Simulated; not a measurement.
# CH7BN2: molecular dynamics

Aim: follow the molecule's vibrations and see whether its bonds hold. The start is relaxed first. Runs: 100 steps of 1 fs at constant energy, with velocities drawn for 300 K; 40 steps of 2.5 fs under a Langevin thermostat at 300 K; 100 steps of 0.5 fs under a Nosé-Hoover thermostat at 500 K. SMILES of the start: CB(N)N.

Program: an electronic-structure code. Level of theory: RKS PBE/6-31G*. These are calculated values, not measurements.

### 1 The structure to begin with

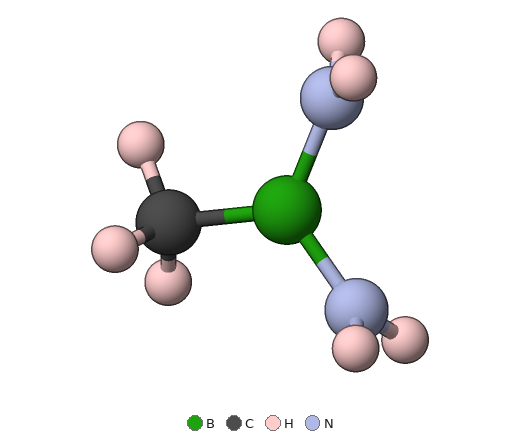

The starting structure, seen from a chosen angle (boron green, carbon dark grey, hydrogen pink, nitrogen light blue).

Coordinates:

```xyz
11

B     0.0000    0.0000    0.0000
C     0.0000    0.0000    1.6000
H    -0.9996   -0.3092    1.9705
H     0.7676   -0.7111    1.9705
H     0.2320    1.0203    1.9705
N     1.3423    0.0000   -0.7750
H     1.8089   -0.9179   -1.0268
H     1.7937    0.9179   -1.0532
N    -1.3423    0.0000   -0.7750
H    -2.0112   -0.8164   -0.6764
H    -1.5914    0.8164   -1.4036
```

### 2 Preparing the start

The input, input.yaml:

```yaml
crystal:
  periodic: [false, false, false]
  atoms:
    - { symbol: B, position_ang: [0.0, 0.0, 0.0] }
    - { symbol: C, position_ang: [0.0, 0.0, 1.6] }
    - { symbol: H, position_ang: [-0.9996, -0.3092, 1.9705] }
    - { symbol: H, position_ang: [0.7676, -0.7111, 1.9705] }
    - { symbol: H, position_ang: [0.232, 1.0203, 1.9705] }
    - { symbol: "N", position_ang: [1.3423, 0.0, -0.775] }
    - { symbol: H, position_ang: [1.8089, -0.9179, -1.0268] }
    - { symbol: H, position_ang: [1.7937, 0.9179, -1.0532] }
    - { symbol: "N", position_ang: [-1.3423, 0.0, -0.775] }
    - { symbol: H, position_ang: [-2.0112, -0.8164, -0.6764] }
    - { symbol: H, position_ang: [-1.5914, 0.8164, -1.4036] }
basis:
  gaussian: { orbitals: "6-31G*" }
hamiltonian:
  xc: pbe
relax:
  f_tol: 0.02
  max_steps: 40
```

Started as:

```bash
> dft run input.yaml --threads 1 --pin off --max-ram 2048MiB --backend cpu --events-out ev --progress --plain --runs-dir out
```

Standard output (excerpt; [...] marks lines left out):

```text
Warning: RAYON_NUM_THREADS=1 ignored (pool sized by the plan → 1); use --threads N
[...]
Functional definition: PBE
[...]
984 factors; their error is unknown
[...]
mean field -4800.87749767 eV, -176.4289938876 hartree, gradient 2.5e-5 eV, S^2 0.000000; 0 other end points of the search recorded, 0 dependent functions left out
[...]
reference -4800.87752138 eV, -176.4289947592 hartree; 16, 16 occupied and 58, 58 virtual orbitals, 984 factors
relax step   1: F+E_penalty+E_count = -4800.87749767 eV  Δ(F+E_penalty+E_count) = +0.000e0 eV  max|allowed force component| = 1.890e0 eV/Å  Δτ_max = 0.0000 Å  (27 SCF iters, accepted)
[...]
Atom 3 at     0.478799    -0.861802     1.971165 Å, force    -0.000024    -0.000839     0.000000 eV/Å
Atom 4 at     0.546507     0.908468     1.943100 Å, force     0.001442    -0.001050     0.000388 eV/Å
Atom 5 at     1.218810     0.212598    -0.753509 Å, force     0.001341     0.005277    -0.006205 eV/Å
Atom 6 at     1.310783     0.186229    -1.765649 Å, force     0.003622    -0.003759    -0.002408 eV/Å
Atom 7 at     2.095366     0.394674    -0.275704 Å, force     0.002076     0.002071     0.001913 eV/Å
Atom 8 at    -1.216436    -0.256364    -0.754754 Å, force    -0.004984     0.004920    -0.006630 eV/Å
Atom 9 at    -2.099225    -0.401687    -0.275966 Å, force    -0.000441     0.001379     0.001102 eV/Å
Atom 10 at    -1.295317    -0.302096    -1.767630 Å, force     0.000006    -0.006502     0.000015 eV/Å
Dipole moment:     0.007219    -0.015844    -0.258589 e Å
```

Run time: 27 s. Hardware: 1 thread of Arm Neoverse V2, shared host; peak memory 0.12 GiB.

Step by step:

| step | energy from step 1 (eV) | largest force component (eV/Å) |
| --- | --- | --- |
| 1 | 0.0000 | 1.8905 |
| 2 | -0.6915 | 1.4491 |
| 3 | -1.1554 | 0.9319 |
| 4 | -1.4404 | 0.7067 |
| 5 | -1.6597 | 1.4538 |
| 6 | -1.8737 | 1.0639 |
| 7 | -2.0774 | 0.8332 |
| 8 | -2.2245 | 0.4489 |
| 9 | -2.3024 | 0.2354 |
| 10 | -2.3222 | 0.0807 |
| 11 | -2.3245 | 0.0578 |
| 12 | -2.3250 | 0.0073 |

Step 1 is the start.

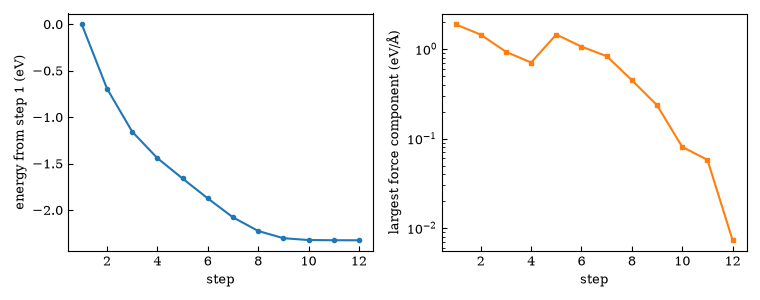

How energy and force went from step to step.

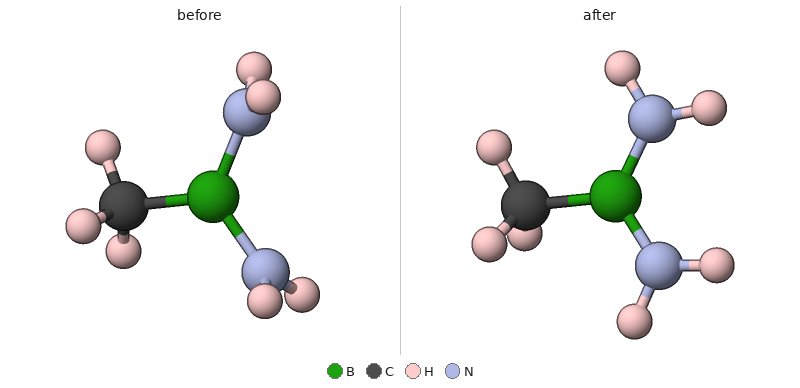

The structure before (left) and after (right), drawn at the same scale.

After: Bond lengths: B1–C2 1.596 Å, C2–H3 1.104 Å, C2–H4 1.106 Å, C2–H5 1.105 Å, B1–N6 1.429 Å, N6–H7 1.017 Å, N6–H8 1.015 Å, B1–N9 1.428 Å, N9–H10 1.015 Å, N9–H11 1.017 Å. Angles (14 of 15 angles, heavy atoms first): C2–B1–N6 119.6°, C2–B1–N9 119.9°, N6–B1–N9 120.5°, B1–C2–H3 112.9°, B1–C2–H4 111.2°, B1–C2–H5 111.8°, B1–N6–H7 124.5°, B1–N6–H8 122.2°, B1–N9–H10 122.0°, B1–N9–H11 124.6°, H3–C2–H4 107.0°, H3–C2–H5 107.1°, H4–C2–H5 106.5°, H7–N6–H8 113.3°.

### 3 Run 1

100 steps of 1 fs at constant energy, with velocities drawn for 300 K, from the relaxed start.

The input, input.yaml:

```yaml
crystal:
  periodic: [false, false, false]
  atoms:
    - { symbol: B, position_ang: [-0.004318, 0.001395, -0.045987] }
    - { symbol: C, position_ang: [-0.008659, 0.037322, 1.550101] }
    - { symbol: H, position_ang: [-1.02631, 0.081263, 1.976333] }
    - { symbol: H, position_ang: [0.478799, -0.861802, 1.971165] }
    - { symbol: H, position_ang: [0.546507, 0.908468, 1.9431] }
    - { symbol: "N", position_ang: [1.21881, 0.212598, -0.753509] }
    - { symbol: H, position_ang: [1.310783, 0.186229, -1.765649] }
    - { symbol: H, position_ang: [2.095366, 0.394674, -0.275704] }
    - { symbol: "N", position_ang: [-1.216436, -0.256364, -0.754754] }
    - { symbol: H, position_ang: [-2.099225, -0.401687, -0.275966] }
    - { symbol: H, position_ang: [-1.295317, -0.302096, -1.76763] }
basis:
  gaussian: { orbitals: "6-31G*" }
hamiltonian:
  xc: pbe
md:
  timestep: 1.0
  n_steps: 100
  ensemble: nve
  temperature: 300.0
  initial_velocities: maxwell_boltzmann
  seed: 346535
```

Started as:

```bash
> dft run input.yaml --threads 1 --pin off --max-ram 2048MiB --backend cpu --events-out ev --progress --plain --runs-dir out
```

Standard output (excerpt; [...] marks lines left out):

```text
Warning: RAYON_NUM_THREADS=1 ignored (pool sized by the plan → 1); use --threads N
[...]
[... 1 set-up line as earlier in the session ...]
[...]
984 factors; their error is unknown
[...]
mean field -4803.20250538 eV, -176.5144363450 hartree, gradient 3.9e-5 eV, S^2 0.000000; 0 other end points of the search recorded, 0 dependent functions left out
[...]
reference -4803.20252777 eV, -176.5144371679 hartree; 16, 16 occupied and 58, 58 virtual orbitals, 984 factors
[...]
md step    36: t =    36.00 fs  T =   194.1 K  F+E_penalty+E_count = -4803.07689850 eV  E_kin = 0.225746 eV  conserved = -4802.85115205 eV  (29 SCF iters)
[...]
md step    48: t =    48.00 fs  T =   164.5 K  F+E_penalty+E_count = -4803.03885409 eV  E_kin = 0.191348 eV  conserved = -4802.84750637 eV  (29 SCF iters)
md step    49: t =    49.00 fs  T =   177.3 K  F+E_penalty+E_count = -4803.05613203 eV  E_kin = 0.206314 eV  conserved = -4802.84981825 eV  (29 SCF iters)
```

### 4 More of the same log: dynamics from the start

Output, continued (excerpt; [...] marks lines left out):

```text
md step    50: t =    50.00 fs  T =   181.0 K  F+E_penalty+E_count = -4803.06115097 eV  E_kin = 0.210576 eV  conserved = -4802.85057507 eV  (29 SCF iters)
[...]
md step    62: t =    62.00 fs  T =   121.6 K  F+E_penalty+E_count = -4802.98892584 eV  E_kin = 0.141435 eV  conserved = -4802.84749118 eV  (29 SCF iters)
[...]
Atom 7 at     2.154683     0.288595    -0.337991 Å, force    -0.173258    -0.017229     0.201652 eV/Å
Atom 8 at    -1.229905    -0.239543    -0.735948 Å, force     0.205134     0.054410    -0.380902 eV/Å
Atom 9 at    -2.123101    -0.473004    -0.308125 Å, force     0.237860     0.114350     0.038883 eV/Å
Atom 10 at    -1.253709    -0.169849    -1.746034 Å, force    -0.308176    -0.100730    -0.278392 eV/Å
Dipole moment:    -0.003052    -0.066673    -0.286021 e Å
```

It took 3.3 min on 1 thread of Arm Neoverse V2, shared host; peak memory 0.1 GiB.

### 5 The trajectory

The trajectory, every 4 steps (energies from step 0):

| time (fs) | T (K) | potential energy change (meV/atom) | total energy change (meV/atom) |
| --- | --- | --- | --- |
| 0.0 | 300 | 0.0 | 0.00 |
| 4.0 | 152 | 16.0 | 0.35 |
| 8.0 | 111 | 20.5 | 0.53 |
| 12.0 | 212 | 9.6 | 0.37 |
| 16.0 | 101 | 21.7 | 0.63 |
| 20.0 | 95 | 22.3 | 0.64 |
| 24.0 | 163 | 15.0 | 0.42 |
| 28.0 | 96 | 22.0 | 0.37 |
| 32.0 | 130 | 18.2 | 0.25 |
| 36.0 | 194 | 11.4 | 0.21 |
| 40.0 | 167 | 14.4 | 0.33 |
| 44.0 | 151 | 16.2 | 0.48 |
| 48.0 | 164 | 14.9 | 0.55 |
| 52.0 | 159 | 15.5 | 0.60 |
| 56.0 | 172 | 14.1 | 0.53 |
| 60.0 | 141 | 17.3 | 0.46 |
| 64.0 | 152 | 15.9 | 0.27 |
| 68.0 | 178 | 13.1 | 0.19 |
| 72.0 | 138 | 17.5 | 0.35 |
| 76.0 | 151 | 16.0 | 0.32 |
| 80.0 | 135 | 17.8 | 0.43 |
| 84.0 | 90 | 22.8 | 0.66 |
| 88.0 | 147 | 16.7 | 0.59 |
| 92.0 | 171 | 14.0 | 0.41 |
| 96.0 | 133 | 18.1 | 0.38 |
| 100.0 | 176 | 13.4 | 0.28 |

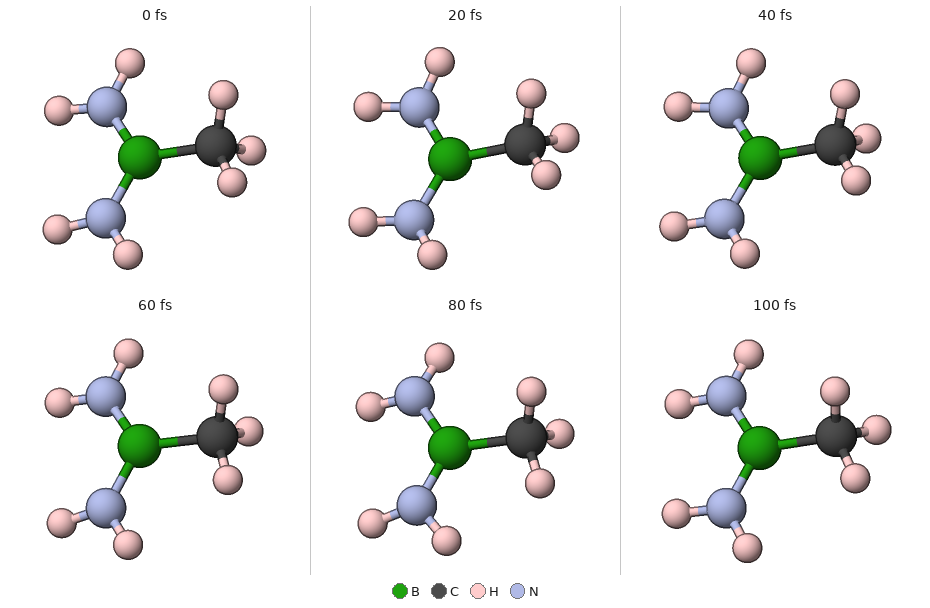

Six frames of the run, seen from a chosen angle. Sticks join atoms within a bonding distance in each frame.

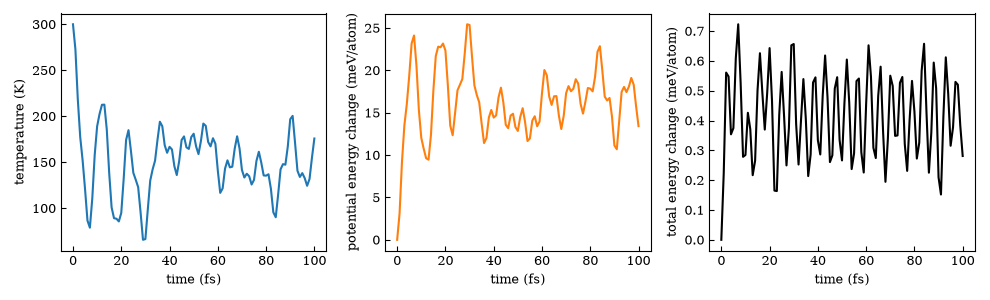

Time series of the run, each on its own scale.

### 6 Snapshots as a file

Positions (Å) and forces (eV/Å):

```xyz
11
time_fs=12.0 T=212 dE=0.1059
B    -0.021   -0.048   -0.049    0.019    0.720   -0.016
C     0.024    0.053    1.562   -0.247    0.356   -0.535
H    -0.991    0.104    2.005    0.217   -0.082    0.064
H     0.553   -0.818    1.959    0.071   -0.287    0.335
H     0.590    0.958    1.899   -0.263   -0.355   -0.168
N     1.208    0.196   -0.734   -0.206   -0.239   -0.858
H     1.384    0.308   -1.740   -0.380   -0.158    0.380
H     1.964    0.558   -0.200    0.919    0.284    0.563
N    -1.223   -0.264   -0.785   -0.943   -0.211    1.028
H    -2.139   -0.312   -0.301    0.762   -0.011   -0.419
H    -1.320   -0.122   -1.779    0.051   -0.016   -0.373
11
time_fs=25.0 T=138 dE=0.1941
B    -0.037   -0.023   -0.049    0.170   -0.173    0.235
C     0.041    0.039    1.542   -0.632    1.038    0.530
H    -0.927    0.083    2.101    0.153    0.172   -0.449
H     0.559   -0.788    2.041    0.534   -0.090   -0.157
H     0.574    1.024    1.753   -0.300   -0.947    0.213
N     1.226    0.183   -0.708    0.141    0.310    0.750
H     1.229    0.338   -1.703    0.369    0.149   -0.561
H     2.024    0.624   -0.198   -0.874   -0.536   -0.671
N    -1.243   -0.279   -0.792    1.435    0.346   -0.832
H    -2.141   -0.282   -0.366   -0.870   -0.029    0.480
H    -1.274   -0.039   -1.795   -0.126   -0.240    0.462
11
time_fs=38.0 T=168 dE=0.1588
B    -0.032   -0.001   -0.033    0.048    0.201   -0.708
C     0.017    0.047    1.546    0.921    0.339    0.363
H    -0.983    0.063    2.026    0.386   -0.387    0.191
H     0.712   -0.780    1.868   -0.952    0.149    0.178
H     0.587    0.954    1.909   -0.584   -0.346   -0.343
N     1.210    0.176   -0.719   -0.473   -0.092   -1.238
H     1.307    0.338   -1.733   -0.233   -0.214    0.477
H     2.007    0.525   -0.240    0.892    0.337    0.653
N    -1.219   -0.273   -0.791   -0.787   -0.008    1.379
H    -2.138   -0.311   -0.313    0.705    0.001   -0.394
H    -1.316   -0.142   -1.782    0.079    0.021   -0.559
11
time_fs=50.0 T=181 dE=0.1414
B    -0.018    0.032   -0.061    0.058   -0.092    0.943
C     0.006    0.058    1.555   -0.143   -1.341    0.505
H    -0.963   -0.154    2.058   -0.230    0.586   -0.421
H     0.530   -0.885    1.929    0.292    1.022   -0.399
H     0.437    0.961    2.038    0.077   -0.330   -0.162
N     1.209    0.185   -0.753    0.496    0.196    0.304
H     1.325    0.213   -1.757    0.041    0.006   -0.252
H     2.058    0.393   -0.230   -0.051   -0.013   -0.206
N    -1.210   -0.257   -0.758   -0.495   -0.055   -0.600
H    -2.110   -0.371   -0.303    0.019    0.021    0.014
H    -1.256   -0.328   -1.778   -0.065    0.001    0.273
11
time_fs=62.0 T=122 dE=0.2136
B     0.005    0.050   -0.027    0.190   -0.690   -0.932
C    -0.034    0.016    1.567    1.024    0.264   -0.541
H    -1.092   -0.036    1.853    0.106   -0.561    0.635
H     0.689   -0.775    1.947   -1.207    0.318   -0.102
H     0.366    0.948    1.988    0.015    0.304    0.112
N     1.239    0.209   -0.784    0.128    0.096    1.246
H     1.295    0.086   -1.785    0.013    0.003   -0.320
H     2.176    0.289   -0.337   -0.997   -0.064   -0.388
N    -1.228   -0.241   -0.743    1.352    0.247   -0.510
H    -2.089   -0.420   -0.268   -0.616   -0.173    0.397
H    -1.255   -0.514   -1.734   -0.009    0.257    0.403
11
time_fs=75.0 T=131 dE=0.2028
B     0.032   -0.012   -0.059   -0.223    0.136    1.120
C    -0.054    0.039    1.546    0.071   -1.114    0.093
H    -1.040   -0.193    1.978   -0.558    0.473   -0.380
H     0.486   -0.801    2.035    0.668    0.347   -0.234
H     0.277    0.983    1.971    0.311    0.395    0.310
N     1.225    0.234   -0.784   -0.618   -0.241   -1.494
H     1.249    0.011   -1.794    0.005    0.238    0.544
H     2.135    0.196   -0.395    1.049    0.007    0.684
N    -1.198   -0.210   -0.722   -1.190   -0.428    0.574
H    -2.009   -0.500   -0.148    0.574    0.260   -0.540
H    -1.283   -0.505   -1.679   -0.088   -0.072   -0.676
11
time_fs=88.0 T=147 dE=0.1841
B     0.043   -0.050   -0.024   -0.779    0.560   -1.274
C    -0.050    0.032    1.554   -0.017    0.925   -0.672
H    -1.105   -0.069    1.842    0.078   -0.359    0.433
H     0.625   -0.664    2.013    0.258   -1.016    0.749
H     0.287    1.011    1.934   -0.038    0.199   -0.135
N     1.223    0.239   -0.799    0.740   -0.154    2.047
H     1.305    0.070   -1.781    0.067   -0.192   -0.748
H     2.127    0.176   -0.288   -0.660    0.167   -0.704
N    -1.214   -0.213   -0.726    0.757   -0.075   -0.768
H    -2.017   -0.529   -0.221   -0.657   -0.164    0.359
H    -1.331   -0.345   -1.747    0.251    0.110    0.712
11
time_fs=100.0 T=176 dE=0.1476
B     0.001   -0.025   -0.062    0.531   -0.247    1.220
C    -0.007    0.029    1.556   -1.123    1.041   -0.617
H    -1.020   -0.123    1.977   -0.172    0.215   -0.235
H     0.565   -0.658    2.140    1.187   -0.766    0.251
H     0.284    1.065    1.837    0.046   -0.233    0.166
N     1.234    0.222   -0.763   -0.458   -0.167   -0.793
H     1.296    0.098   -1.783    0.027    0.106    0.427
H     2.155    0.289   -0.338   -0.173   -0.017    0.202
N    -1.230   -0.239   -0.736    0.205    0.054   -0.381
H    -2.123   -0.473   -0.308    0.238    0.114    0.039
H    -1.254   -0.170   -1.746   -0.308   -0.101   -0.278
```

Reading of run 1. The temperature starts at 300 K and averages 149 K in the second half, where it ranges from 90 to 200 K; a mean near half the start is what vibrations about a minimum give, since they share energy equally between motion and strain. The total energy strays from its start by at most 0.72 meV/atom, 4.5 % of the mean kinetic energy, fair for a step of 1 fs. No bond forms or breaks.

### 7 Run 2

40 steps of 2.5 fs under a Langevin thermostat at 300 K, starting from the last frame of an earlier run, with new velocities.

The input, input.yaml:

```yaml
crystal:
  periodic: [false, false, false]
  atoms:
    - { symbol: B, position_ang: [0.001344, -0.025165, -0.061846] }
    - { symbol: C, position_ang: [-0.007392, 0.028526, 1.555788] }
    - { symbol: H, position_ang: [-1.020323, -0.123468, 1.976649] }
    - { symbol: H, position_ang: [0.56512, -0.65845, 2.140344] }
    - { symbol: H, position_ang: [0.284538, 1.064501, 1.837528] }
    - { symbol: "N", position_ang: [1.23454, 0.222293, -0.763046] }
    - { symbol: H, position_ang: [1.296159, 0.097906, -1.783205] }
    - { symbol: H, position_ang: [2.154683, 0.288595, -0.337991] }
    - { symbol: "N", position_ang: [-1.229905, -0.239543, -0.735948] }
    - { symbol: H, position_ang: [-2.123101, -0.473004, -0.308125] }
    - { symbol: H, position_ang: [-1.253709, -0.169849, -1.746034] }
basis:
  gaussian: { orbitals: "6-31G*" }
hamiltonian:
  xc: pbe
md:
  timestep: 2.5
  n_steps: 40
  ensemble: nvt_langevin
  temperature: 300.0
  initial_velocities: maxwell_boltzmann
  seed: 379071
  friction: 0.005
```

Started as:

```bash
> dft run input.yaml --threads 1 --pin off --max-ram 2048MiB --backend cpu --events-out ev --progress --plain --runs-dir out
```

Standard output (excerpt; [...] marks lines left out):

```text
Warning: RAYON_NUM_THREADS=1 ignored (pool sized by the plan → 1); use --threads N
[...]
[... 1 set-up line as earlier in the session ...]
[...]
984 factors; their error is unknown
[...]
mean field -4803.05491578 eV, -176.5090125274 hartree, gradient 6.3e-5 eV, S^2 0.000000; 0 other end points of the search recorded, 0 dependent functions left out
[...]
reference -4803.05493879 eV, -176.5090133729 hartree; 16, 16 occupied and 58, 58 virtual orbitals, 984 factors
[...]
Atom 6 at     0.864253     0.118738    -2.099239 Å, force     2.684580    -2.061687    -2.047738 eV/Å
Atom 7 at    11.504390    -1.511538     6.081629 Å, force    -0.000396    -0.000064    -0.000152 eV/Å
Atom 8 at    -1.348492    -0.307594    -0.454390 Å, force    -1.667946    -1.999120     5.033471 eV/Å
Atom 9 at    -2.033085    -0.550940     0.279815 Å, force     0.106480    -0.273848    -0.205788 eV/Å
Atom 10 at    -1.751265    -0.279616    -1.307626 Å, force    -1.551763     0.417848    -3.828305 eV/Å
Dipole moment:    -0.975699    -0.256203    -0.283483 e Å
```

Wall time 86 s (1 thread of Arm Neoverse V2, shared host); peak memory 0.13 GiB.

### 8 What the atoms did

The trajectory, every 2 steps (energies from step 0):

| time (fs) | T (K) | potential energy change (meV/atom) |
| --- | --- | --- |
| 0.0 | 273 | 0.0 |
| 5.0 | 211 | 17.7 |
| 10.0 | 270 | 10.5 |
| 15.0 | 224 | 25.5 |
| 20.0 | 280 | 11.0 |
| 25.0 | 291 | 21.5 |
| 30.0 | 318 | 16.8 |
| 35.0 | 395 | 33.9 |
| 40.0 | 374 | 44.6 |
| 45.0 | 609 | 77.9 |
| 50.0 | 787 | 121.5 |
| 55.0 | 814 | 104.2 |
| 60.0 | 835 | 159.7 |
| 65.0 | 582 | 136.0 |
| 70.0 | 573 | 127.2 |
| 75.0 | 583 | 195.0 |
| 80.0 | 949 | 195.3 |
| 85.0 | 883 | 389.3 |
| 90.0 | 832 | 406.9 |
| 95.0 | 2814 | 206.9 |
| 100.0 | 973959 | 785.1 |

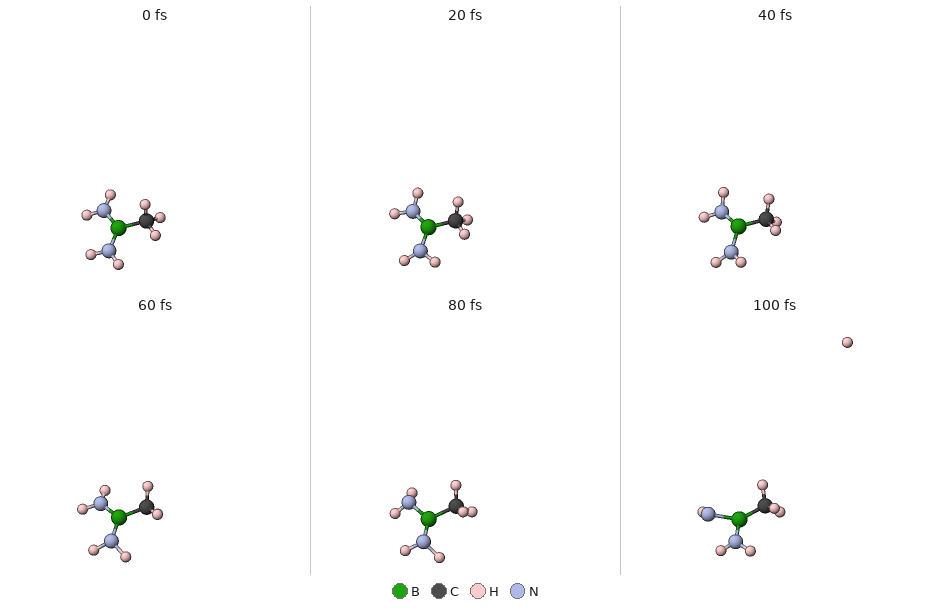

The system at six times, viewed from a chosen angle. Sticks join atoms within a bonding distance in each frame.

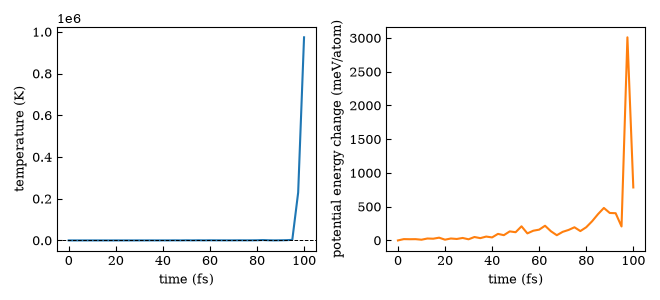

Time series of the run, each on its own scale. The dashed line is the set temperature.

Bonds that form or break, judged by distance (formed within 1.15 times the sum of covalent radii and held on average over 10 fs, broken when stretched by half; pairs already stretched at the start don't count as bonds):

| time (fs) | bond | event |
| --- | --- | --- |
| 85.0 | N6–H8 | breaks |

(Part 1 of 2 ends here.)
